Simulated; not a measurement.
**Stack of 1T-TaS2 under Zr2COS MXene, unshifted in a perpendicular field**

What dipole does a perpendicular field induce in the stack of 1T-TaS2 under Zr2COS MXene, unshifted? A positive field points along +c.

Program: an electronic-structure code. Level of theory: plane-wave DFT, PBE-D3(BJ), built-in PAW, in the first sound run; inputs show where later runs differ. Results are calculated unless marked as measured.

## (1) Set-up

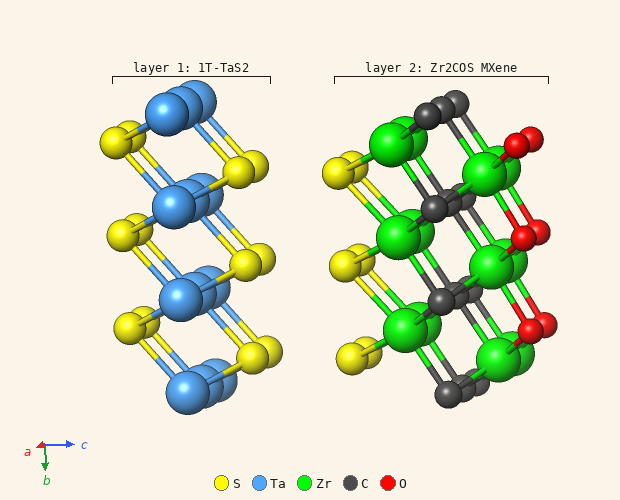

The cell as given, from the side, with the c axis across the page (sulfur yellow, tantalum blue, zirconium green, carbon dark grey, oxygen red). 2×3×1 cells are drawn. Some periodic images of atoms are drawn too.

The cell holds 8 atoms: 3 S, 1 Ta, 2 Zr, 1 C and 1 O. Cell: a = 3.314 Å, b = 3.314 Å, c = 55.175 Å, α = 90.0°, β = 90.0°, γ = 120.0°. Regions: layer 1: 1T-TaS2, 3 atoms (2 S and 1 Ta); layer 2: Zr2COS MXene, 5 atoms (1 S, 2 Zr, 1 C and 1 O). Vacuum lies along c.

## (2) Relaxing the slab

The starting cell is a guess, so the in-plane lattice and the atoms are relaxed first, with the slab cut off from its images along the normal.

The input, input.yaml:

```yaml
crystal:
  lattice:
    - [3.3145, 0.0, 0.0]
    - [-1.65725, 2.8704412008, 0.0]
    - [0.0, 0.0, 55.1745829093]
  atoms:
    - { symbol: S, position: [0.6666666667, 0.3333333333, 0.3905783943] }
    - { symbol: Ta, position: [0.0, 0.0, 0.4221867913], spin: 1.0 }
    - { symbol: S, position: [0.3333333333, 0.6666666667, 0.4537951884] }
    - { symbol: S, position: [0.3333333333, 0.6666666667, 0.5081680507] }
    - { symbol: Zr, position: [0.6666666667, 0.3333333333, 0.5410164638] }
    - { symbol: C, position: [0.0, 0.0, 0.56453729] }
    - { symbol: Zr, position: [0.3333333333, 0.6666666667, 0.5880581162] }
    - { symbol: O, position: [0.6666666667, 0.3333333333, 0.6094216057] }
  periodic: [true, true, false]
magnetization:
  spin_polarized: true
kpoints:
  mp_grid: { grid: [12, 12, 1] }
hamiltonian:
  xc: pbe
  dispersion: d3bj
scf:
  occupations: { method: fermi_dirac, width: 0.05 }
  convergence: { dr2_threshold: 1.0e-09 }
relax:
  f_tol: 0.004
  max_steps: 90
  cell: {}
output:
  write_potential: true
  write_density: true
  volumetric_format: npy
```

Started as:

```
$ dft run input.yaml --threads 4 --pin off --max-ram 6144MiB --backend cpu --events-out ev --progress --plain --runs-dir out
```

Numbers of over 12 decimals in the logs are rounded to 6 here.

Log:

```text
Warning: relax.cell: scf.convergence.dr2_threshold = 1e-9 eV is looser than the 1.64174224647e-10 eV advised for a relaxation that steers and ends on the stress (1e-10 eV for each atom of the cell: 8, times the square of relax.cell.stress_2d_tol = 0.05 N/m over 22.1 Å (the atoms' height at the walk's start and 5 Å past either face), 2.265e-2 GPa, over a crystal's default 0.05). What an SCF threshold leaves in a stress goes as its square root, and in the free energy as the threshold itself, and one threshold admits the most on a small cell: [figures from the program's tests cut] Set scf.convergence.dr2_threshold to 1.64174224647e-10 eV or tighter. [rest of the remark cut]
Engine: dft, x86_64-unknown-linux-gnu
Pseudopotentials: kind: paw
Pseudopotential: S, paw, valence charge 6, recommended cutoff 420 eV (normal), S.paw
Pseudopotential: Ta, paw, valence charge 13, recommended cutoff 420 eV (normal), Ta.paw
Pseudopotential: Zr, paw, valence charge 12, recommended cutoff 420 eV (normal), Zr.paw
Pseudopotential: C, paw, valence charge 4, recommended cutoff 420 eV (normal), C.paw
Pseudopotential: O, paw, valence charge 6, recommended cutoff 420 eV (normal), O.paw
Functional definition: PBE
  parameter kappa = 0.804
  parameter beta = 0.066725
  exchange = pbe_x(kappa = kappa, mu = beta*pi^2/3)
  correlation = pbe_c(beta = beta)
Crystal: 8 atoms, lattice volume = 524.935 Å³
Basis set: ecut = 420 eV, 10397 PW (Γ), exchange–correlation on 48×48×750 points (8 copies of the dense FFT grid, shifted against one another)
Bands: 41, of which v1, the nominal top of the filled ones, is band 33 counted from 1 (32 counted from 0)
Symmetry: 6 space group operations
Space group: P3m1 (ITA 156), of the structure as read, at distance tolerance 8.1e-5 Å
Magnetic group: BNS 156.49 (UNI 1279), of the structure as read, at distance tolerance 8.1e-5 Å
k-points: 19 of 144 (time reversal used)
Non-local potential: S, projectors of the file, l = 0: 2, l = 1: 2, l = 2: 2
Non-local potential: Ta, projectors of the file, l = 0: 3, l = 1: 2, l = 2: 2, l = 3: 1
Non-local potential: Zr, projectors of the file, l = 0: 3, l = 1: 2, l = 2: 2, l = 3: 2
Non-local potential: C, projectors of the file, l = 0: 2, l = 1: 2, l = 2: 1
Non-local potential: O, projectors of the file, l = 0: 2, l = 1: 2, l = 2: 1
PAW form: soft (Blöchl's): semilocal exchange-correlation on the pseudo side does not see the compensation charge
PAW one-centre angular grid: S, 110 points (default); XC on 64 Gauss nodes
PAW one-centre angular grid: Ta, 590 points (default); XC on 64 Gauss nodes
PAW one-centre angular grid: Zr, 590 points (default); XC on 64 Gauss nodes
PAW one-centre angular grid: C, 110 points (default); XC on 64 Gauss nodes
PAW one-centre angular grid: O, 110 points (default); XC on 64 Gauss nodes
Initial density: superposition of atomic densities (neutral atoms: chi_scale 0, normalization atom)
Starting moments: Σ|m| = 1 μB on 1 of 8 sites
Initial wavefunctions: pseudopotential atomic-orbital guess
Functional: x = pbe(κ = 0.804, μ = 0.219515), c = pbe(β = 0.066725)
SCF iter   1: F=—  HF=-21840.871898 eV  |F-HF|=—  |Δ(HF+E_count)|=         —  Δρ=2.81e-2 (↑2.81e-2 ↓2.59e-2)  dr2=1.26e2  dr2_m=8.13e-2  M=0.199 μB ∫|m|=0.444 μB  β_m=0.30  ethr=3.10e-3  ⟨swp⟩=12.4  Hψ=10857  notcnv=0  defer=5
Mixer restart at iter 1: flushing history
preconditioner: auto → LDOS  [metal: Δε(μ)=0.021 eV  Ē_g=8.011 eV  σ=0.050 eV  W_gap=0.10  n_scr=32 (ndim 8)  ℏωp=10.1 eV  f_vac=0.716  D(μ)=3.41/eV (n_scr^D=18)]
spin=Collinear: LDOS preconditioning applied to the charge; magnetization (m = ρ↑ − ρ↓) channel mixes plain (no charge-response kernel on spin).
SCF iter   2: F=—  HF=-21836.424925 eV  |F-HF|=—  |Δ(HF+E_count)|=    4.45e0  Δρ=1.44e-2 (↑1.44e-2 ↓1.26e-2)  dr2=5.92e1  dr2_m=4.17e-2  M=0.152 μB ∫|m|=0.439 μB  β_m=0.45  ethr=3.10e-3  ⟨swp⟩=4.3  Hψ=3552  notcnv=0  defer=85
SCF iter   3: F=—  HF=-21834.738611 eV  |F-HF|=—  |Δ(HF+E_count)|=    1.69e0  Δρ=4.36e-3 (↑4.30e-3 ↓4.36e-3)  dr2=2.54e0  dr2_m=4.84e-3  M=0.122 μB ∫|m|=0.300 μB  β_m=0.54  ethr=3.10e-3  ⟨swp⟩=4.5  Hψ=4035  notcnv=0  defer=75
SCF iter   4: F=—  HF=-21834.703514 eV  |F-HF|=—  |Δ(HF+E_count)|=   3.51e-2  Δρ=1.01e-3 (↑1.01e-3 ↓9.11e-4)  dr2=2.23e-1  dr2_m=1.69e-3  M=0.090 μB ∫|m|=0.209 μB  β_m=0.58  ethr=3.10e-3  ⟨swp⟩=2.9  Hψ=2177  notcnv=0  defer=61
SCF iter   5: F=—  HF=-21834.715689 eV  |F-HF|=—  |Δ(HF+E_count)|=         —  Δρ=8.26e-4 (↑8.26e-4 ↓7.58e-4)  dr2=1.78e-2  dr2_m=1.56e-3  M=0.036 μB ∫|m|=0.095 μB  β_m=0.58  ethr=3.43e-4  ⟨swp⟩=3.4  Hψ=2849  notcnv=0  defer=63
SCF iter   6: F=—  HF=-21834.716135 eV  |F-HF|=—  |Δ(HF+E_count)|=   4.45e-4  Δρ=4.61e-4 (↑4.16e-4 ↓4.61e-4)  dr2=2.75e-3  dr2_m=5.41e-4  M=0.025 μB ∫|m|=0.061 μB  β_m=0.64  ethr=2.74e-5  ⟨swp⟩=3.3  Hψ=3170  notcnv=0  defer=63
SCF iter   7: F=—  HF=-21834.716530 eV  |F-HF|=—  |Δ(HF+E_count)|=   3.95e-4  Δρ=2.85e-4 (↑2.62e-4 ↓2.85e-4)  dr2=1.32e-3  dr2_m=1.56e-4  M=0.014 μB ∫|m|=0.034 μB  β_m=0.56  ethr=4.22e-6  ⟨swp⟩=2.9  Hψ=3118  notcnv=0  defer=63
SCF iter   8: F=—  HF=-21834.716538 eV  |F-HF|=—  |Δ(HF+E_count)|=   8.31e-6  Δρ=9.20e-5 (↑8.42e-5 ↓9.20e-5)  dr2=2.81e-4  dr2_m=2.86e-5  M=0.007 μB ∫|m|=0.016 μB  β_m=0.63  ethr=2.03e-6  ⟨swp⟩=2.7  Hψ=2828  notcnv=0  defer=63
SCF iter   9: F=—  HF=-21834.716580 eV  |F-HF|=—  |Δ(HF+E_count)|=   4.16e-5  Δρ=4.80e-5 (↑4.80e-5 ↓4.46e-5)  dr2=3.18e-5  dr2_m=7.62e-6  M=0.004 μB ∫|m|=0.008 μB  β_m=0.66  ethr=4.33e-7  ⟨swp⟩=3.3  Hψ=3224  notcnv=0  defer=63
SCF iter  10: F=—  HF=-21834.716590 eV  |F-HF|=—  |Δ(HF+E_count)|=   1.05e-5  Δρ=1.75e-5 (↑1.75e-5 ↓1.41e-5)  dr2=8.02e-6  dr2_m=6.69e-7  M=0.001 μB ∫|m|=0.002 μB  β_m=0.66  ethr=4.89e-8  ⟨swp⟩=3.2  Hψ=3481  notcnv=0  defer=63
SCF iter  11: F=—  HF=-21834.716592 eV  |F-HF|=—  |Δ(HF+E_count)|=   1.76e-6  Δρ=6.93e-6 (↑6.93e-6 ↓5.55e-6)  dr2=3.31e-6  dr2_m=5.63e-8  M=0.000 μB ∫|m|=0.001 μB  β_m=0.58  ethr=1.23e-8  ⟨swp⟩=3.2  Hψ=3127  notcnv=0  defer=63
SCF iter  12: F=—  HF=-21834.716592 eV  |F-HF|=—  |Δ(HF+E_count)|=   2.17e-7  Δρ=2.37e-6 (↑2.37e-6 ↓1.76e-6)  dr2=8.61e-8  dr2_m=9.88e-9  M=0.000 μB ∫|m|=0.000 μB  β_m=0.66  ethr=5.10e-9  ⟨swp⟩=2.8  Hψ=2599  notcnv=0  defer=63
SCF iter  13: F=—  HF=-21834.716592 eV  |F-HF|=—  |Δ(HF+E_count)|=   1.14e-7  Δρ=1.04e-6 (↑1.04e-6 ↓8.61e-7)  dr2=1.13e-8  dr2_m=3.12e-9  M=0.000 μB ∫|m|=0.000 μB  β_m=0.77  ethr=1.32e-10  ⟨swp⟩=3.5  Hψ=3648  notcnv=0  defer=63
[...]
relax step  10: F+E_penalty+E_count = -21835.92975898 eV  Δ(F+E_penalty+E_count) = -3.047e-3 eV  max|allowed force component| = 8.771e-4 eV/Å  Δτ_max = 0.0000 Å  P = +0.064 N/m  Ω = 536.864 Å³  fix = [c, alpha, beta]  reactions: c +0.000 N/m  stress off target by 6.37e-2 N/m on what of the cell is left free  SCF on the basis re-selected at this cell (its energy is not comparable with the rows above)  (6 SCF iters)
relax step  11: F+E_penalty+E_count = -21835.92972907 eV  Δ(F+E_penalty+E_count) = +2.992e-5 eV  max|allowed force component| = 7.364e-4 eV/Å  Δτ_max = 0.0005 Å  P = +0.005 N/m  Ω = 537.028 Å³  energy of the carried Pulay correction = -3.624e-5 eV  fix = [c, alpha, beta]  reactions: c +0.000 N/m  (6 SCF iters, accepted)
iter 1 solved again at ethr=7.95e-8 eV; its pass at ethr=3.10e-3 eV (dr2=5.17e-5 eV) is discarded
SCF iter   1: F=—  HF=-21835.929974 eV  |F-HF|=—  |Δ(HF+E_count)|=         —  Δρ=2.51e-6 (↑2.51e-6 ↓2.51e-6)  dr2=7.81e-9  dr2_m=3.50e-11  M=-0.000 μB ∫|m|=0.000 μB  β_m=0.65  ethr=7.95e-8  ⟨swp⟩=6.5  Hψ=18514  notcnv=0
eigensolver tolerance schedule: the retry pair's looser diagonalisation over-reported the residual by 6621.67 of it (diagonalisation noise at 0.20 of the residual, at the tolerance the schedule requests for it); recorded, not acted on — ethr = c·dr2/N_el stays at c = 1.0e-1
preconditioner: auto → LDOS  [metal: Δε(μ)=0.049 eV  Ē_g=8.325 eV  σ=0.050 eV  W_gap=0.24  n_scr=30 (ndim 8)  ℏωp=10.3 eV  f_vac=0.731  D(μ)=2.17/eV (n_scr^D=14)]
spin=Collinear: LDOS preconditioning applied to the charge; magnetization (m = ρ↑ − ρ↓) channel mixes plain (no charge-response kernel on spin).
SCF iter   2: F=—  HF=-21835.929742 eV  |F-HF|=—  |Δ(HF+E_count)|=   2.32e-4  Δρ=9.09e-7 (↑9.09e-7 ↓9.06e-7)  dr2=5.54e-9  dr2_m=1.22e-11  M=-0.000 μB ∫|m|=0.000 μB  β_m=0.42  ethr=1.20e-11  ⟨swp⟩=6.2  Hψ=6549  notcnv=0
SCF iter   3: F=—  HF=-21835.929745 eV  |F-HF|=—  |Δ(HF+E_count)|=   2.32e-6  Δρ=8.04e-7 (↑8.04e-7 ↓8.03e-7)  dr2=1.16e-9  dr2_m=9.77e-12  M=-0.000 μB ∫|m|=0.000 μB  β_m=0.71  ethr=8.52e-12  ⟨swp⟩=2.1  Hψ=2155  notcnv=0
SCF iter   4: F=-21835.929762 eV  HF=-21835.929761 eV  |F-HF|=1.03e-6  |Δ(HF+E_count)|=   1.62e-5  Δρ=1.13e-7 (↑1.13e-7 ↓1.13e-7)  dr2=1.57e-10  dr2_m=1.05e-12  M=-0.000 μB ∫|m|=0.000 μB  ethr=1.54e-12  ⟨swp⟩=16.0  Hψ=14875  notcnv=0
the starting moments were not kept: the SCF closed with an absolute magnetisation of 3.3e-6 μB, where they sum to 1 μB in size (1 site). That is at most 0.1 of that sum. Measured as dr2_m measures the in/out step, that magnetisation stands 1.2e-12 eV from none, at or under the dr2_threshold of 1.0e-9 eV: it is no larger than a step whose dr2_m would equal this threshold.
SCF 12 converged in 4 iterations: F = -21835.929762 eV  dr2 = 1.57e-10
relax step  12: F+E_penalty+E_count = -21835.92976188 eV  Δ(F+E_penalty+E_count) = -3.281e-5 eV  max|allowed force component| = 7.425e-4 eV/Å  Δτ_max = 0.0000 Å  P = +0.006 N/m  Ω = 537.028 Å³  fix = [c, alpha, beta]  reactions: c +0.000 N/m  stress off target by 5.54e-3 N/m on what of the cell is left free  SCF on the basis re-selected at this cell (its energy is not comparable with the rows above)  (4 SCF iters)
basis re-selected at this cell: Δ(F+E_penalty+E_count) = -3.281e-5 eV, ΔP = +0.000 N/m vs the last step (what re-selecting the basis moved, of the pressure what is left beyond the Pulay correction that the steps carried, after the strain that the cell walked since its last selection, with what the two solves' SCF thresholds leave and, on support functions, any second-order correction that the steps lacked; it is no m [...]
WARN: The input density's exchange-correlation potential varies sharply where the density is thin. Do not read a vacuum level from v_tot or v_xc, or from such a field of the output density. On a cell that repeats whose density bears no net charge and no dipole along the vacuum's axis use v_es (v_loc + v_h of the components); under efield.dipole_correction with no amplitude use v_es + v_field, which holds any external [...]
SCF converged after 4 iterations
Magnetization: -0.0000 μB (32.5000 up, 32.5000 down)
Absolute magnetization: 0.0000 μB (∫|ρ↑−ρ↓|, with the PAW one-centre terms)
Spin contamination: 0.0000 ħ² per cell (⟨S²⟩ above its minimum at these occupations)
Per-site moments (μB) at R_I (Å): [(2.7515190822593043e-7, 1.021145), (-1.407060890553078e-6, 1.016752), (2.1114440334704264e-7, 1.016752), (3.415580379009649e-9, 1.038759), (-7.334998301611056e-9, 0.967319), (9.142204777819044e-9, 0.967319), (-4.489240318492757e-9, 0.880110), (-7.610974572020055e-9, 0.880110)]
Free energy (F): -21835.929762 eV
Harris-Foulkes:  -21835.929761 eV  (|F-HF|=1.03e-6)
Internal energy: -21835.912126 eV  (E = F + TS)
E sigma→0 (E₀):  -21835.920944 eV
Entropy (-TS):   -0.017635 eV (-2.204 meV/atom)
Fermi energy:    -4.903509 eV
--- Per-component energies (eV) ---
  E_band       = -1428.660838
  E_kinetic    = 1620.077290
  E_local      = -363534.912155  (includes V_loc(G=0)·N_el)
  E_nonlocal   = 328.805155
  E_hartree    = 180746.166372
  E_xc         = -959.012320
  E_vxc        = -1007.144633  (∫ρ·V_xc dr)
  E_paw        = -16360.434368  (= ΣΔE_a)
  E_vpaw       = -327.823691  (= ΣTr[D̂ρ^β])
  E_aug_tail   = 0.002624  (compensation charges beyond the density's cutoff)
  E_ewald      = 176325.843221
  E_disp       = -2.447946  (pairwise vdW)
  E_smearing   = -0.017635  (= −TS)
  E_closure    = -0.000000  (closes the sum)
  Σ components = -21835.929762   (vs F -21835.929762, Δ=0.00e0)
--- Forces (eV/Å), atoms counted from 1 ---
  atom   1  S     -0.00000000     0.00000000    -0.00013510
  atom   2  Ta     0.00000000     0.00000000    -0.00017294
  atom   3  S      0.00000000    -0.00000000     0.00037666
  atom   4  S     -0.00000000    -0.00000000    -0.00000305
  atom   5  Zr     0.00000000     0.00000000    -0.00012311
  atom   6  C     -0.00000000     0.00000000    -0.00028050
  atom   7  Zr     0.00000000     0.00000000    -0.00040411
  atom   8  O      0.00000000     0.00000000     0.00074254
  max |Σ_I F_I| component: 4.02e-7 eV/Å
--- 2D stress c σ (N/m, compression-positive) ---
        0.005540       0.000000      -0.000000
        0.000000       0.005540       0.000000
       -0.000000       0.000000       0.000000
  P = ½ c Tr σ = 0.0055 N/m
--- Band table (eV; the first three rows and the last of 38) ---
  k-point 0 ↑: bands = [... 29 lower, -5.6584, -4.8058, -4.8058, -4.7774, -4.7774, -4.4274, -3.6308, -3.6308, ... 4 higher]
  k-point 1 ↑: bands = [... 29 lower, -5.8986, -5.4016, -5.1072, -4.7309, -4.3631, -4.1578, -3.6989, -3.2901, ... 4 higher]
  k-point 2 ↑: bands = [... 29 lower, -6.5981, -5.7273, -5.5533, -4.9881, -4.1448, -3.7571, -3.6244, -2.8383, ... 4 higher]
  k-point 18 ↓: bands = [... 29 lower, -7.4757, -7.1223, -7.1094, -3.5015, -3.2871, -3.2739, -3.0272, -2.5045, ... 4 higher]
  the weakly bound empty levels are not read free of the cell's end (no_gap_told)
--- Relaxed structure (10 steps of the walk, 9 accepted, 2 SCFs on fresh bases) ---
  F+E_penalty+E_count = -21835.92976188 eV   max|allowed force component| = 7.425e-4 eV/Å   (the final SCF, on the basis selected at the relaxed cell)
  cell:  # Å, volume = 537.0276 Å³
    - [3.352459, 0, 0]
    - [-1.676229, 2.903315, 0]
    - [0, 0, 55.1745829093]
  atoms:
    - { symbol: S, position: [0.666667, 0.333333, 0.396185] }
    - { symbol: Ta, position: [1.2132846720929695e-18, 0, 0.424156] }
    - { symbol: S, position: [0.333333, 0.666667, 0.451817] }
    - { symbol: S, position: [0.333333, 0.666667, 0.509961] }
    - { symbol: Zr, position: [0.666667, 0.333333, 0.539158] }
    - { symbol: C, position: [-8.529791838195158e-19, 0, 0.563153] }
    - { symbol: Zr, position: [0.333333, 0.666667, 0.588531] }
    - { symbol: O, position: [0.666667, 0.333333, 0.604802] }
```

Elapsed: 2.6 min, on 4 threads of Intel Xeon 6975P-C (Granite Rapids), shared host; peak memory 1.5 GiB.

Step by step:

| step | energy less that of the first step (eV) | largest force component (eV/Å) | volume (Å³) |
| --- | --- | --- | --- |
| 1 | 0.0000 | 4.4600 | 524.94 |
| 2 | -1.0987 | 1.4509 | 524.99 |
| 3 | -1.0924 | 0.8585 | 551.79 |
| 4 | -1.2072 | 0.1177 | 536.47 |
| 5 | -1.2093 | 0.0453 | 537.30 |
| 6 | -1.2100 | 0.0208 | 536.62 |
| 7 | -1.2101 | 0.0094 | 536.81 |
| 8 | -1.2101 | 0.0059 | 536.84 |
| 9 | -1.2101 | 0.0002 | 536.86 |
| 10* | -1.2132 | 0.0009 | 536.86 |
| 11 | -1.2131 | 0.0007 | 537.03 |
| 12* | -1.2132 | 0.0007 | 537.03 |

Relaxation steps marked * repeat the geometry before them on a plane-wave basis chosen anew for their cell, so energy and pressure can jump there. Relaxation step 3 was tried and not accepted.

Forces are held to the 6 operations that the run works with; a distortion that breaks them can't arise in this run.

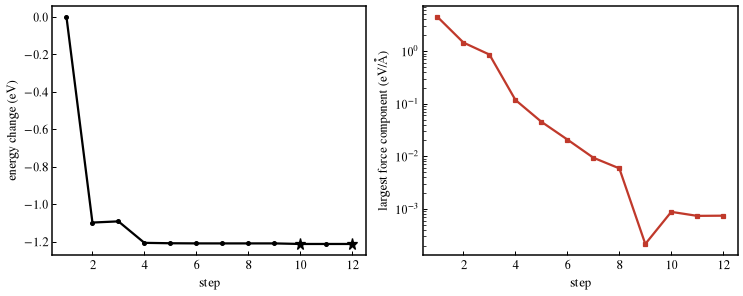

Energy and largest force along the relaxation. Stars mark steps on a basis chosen anew.

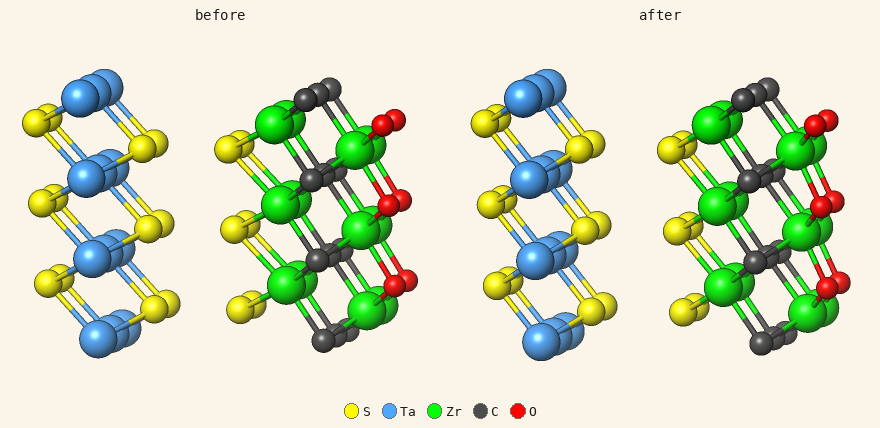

The structure before and after the relaxation, drawn at the same scale.

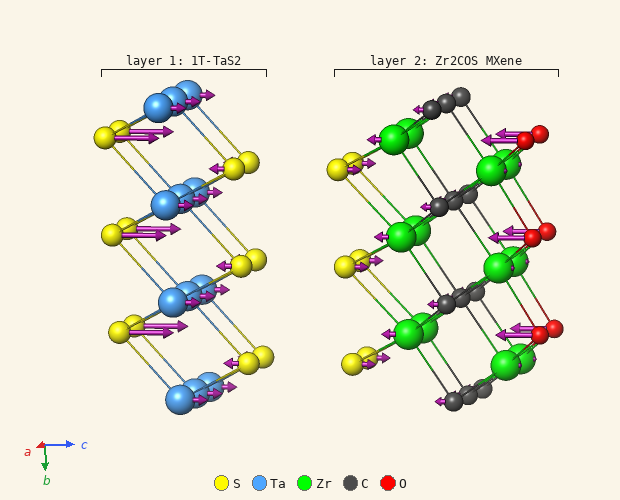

Displacements in the relaxation, exaggerated, measured against the changing cell; the longest in the cell stands for 0.31 Å. 2×3×1 cells are drawn. Some periodic images of atoms are drawn too.

```csv
cell as run,before,after,change
a (Å),3.314,3.352,+1.1 %
b (Å),3.314,3.352,+1.1 %
```

The atoms that moved most (Å, along periodic axes as changes of fractional coordinates times the final cell, across vacuum about the mean position):

| atom | dx | dy | dz | length |
| --- | --- | --- | --- | --- |
| S1 | 0.000 | 0.000 | 0.309 | 0.309 |
| O8 | 0.000 | 0.000 | -0.255 | 0.255 |
| S3 | 0.000 | 0.000 | -0.109 | 0.109 |
| Ta2 | 0.000 | 0.000 | 0.109 | 0.109 |
| Zr5 | 0.000 | 0.000 | -0.103 | 0.103 |
| S4 | 0.000 | 0.000 | 0.099 | 0.099 |
| C6 | 0.000 | 0.000 | -0.076 | 0.076 |
| Zr7 | 0.000 | 0.000 | 0.026 | 0.026 |

Numbers from this step:

```
energy at zero smearing : -21835.9209 eV
```

The lattice constant a goes from 3.314 to 3.352 Å.

[end of part 1 of 3]

[Logs are printed without paths, hosts, clocks, repeated set-up lines and the standing remarks that a program may print on its own settings, such as how far it seeks lower states.]

[Hosts, paths, dates, database ids (printed as entryN), source tags and the programs' standing remarks are cut or masked in the printed files.]

[Maps of the electrostatic potential energy from the program leave out the sawtooth potential of an applied field or a dipole correction, so their vacuum need not be flat; planar profiles and work functions include it.]
